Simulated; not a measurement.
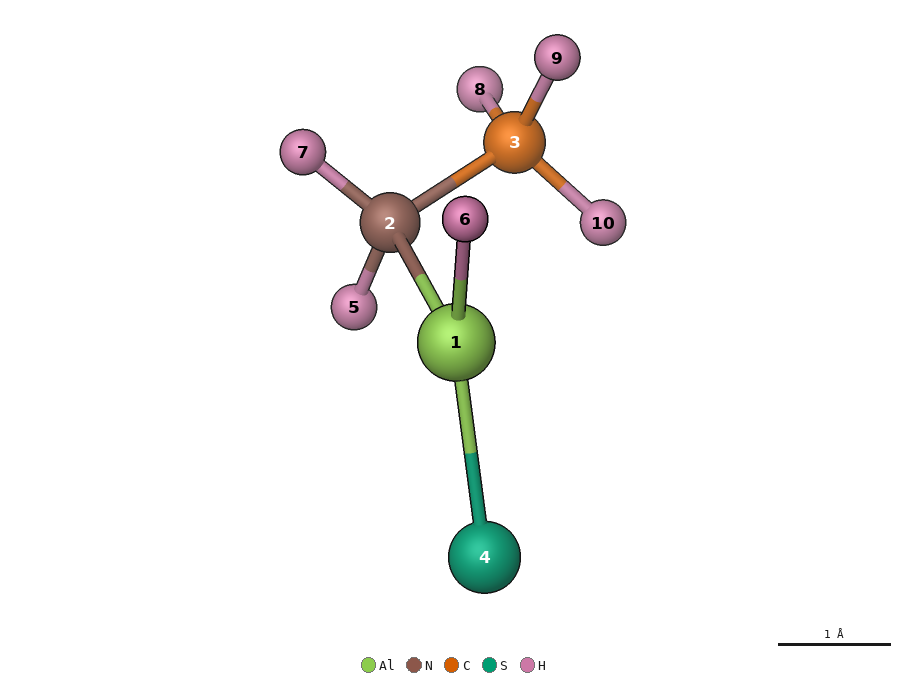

Orthographic view with a scale bar. The computed structure is the end point of a PBE0-D4/def2-TZVP optimisation.

Write Cartesian coordinates in Å in the frame of the picture: x to the right, y up, z towards the viewer, origin at the mean of the atomic positions.

```xyz
10
CH6AlNS
Al  -0.04  -1.00   1.43
N   -0.63   0.08  -0.19
C    0.48   0.80  -0.84
S    0.21  -2.92   0.82
H   -0.96  -0.68  -0.79
H    0.04   0.11   2.57
H   -1.41   0.71  -0.03
H    0.17   1.27  -1.77
H    0.86   1.56  -0.16
H    1.27   0.08  -1.05
```

Timing: the PBE0-D4/def2-TZVP run behind this (10 atoms in its input) took 55 s of wall time on 4 threads of Arm Neoverse V1. The host was shared, and the program was a development build.
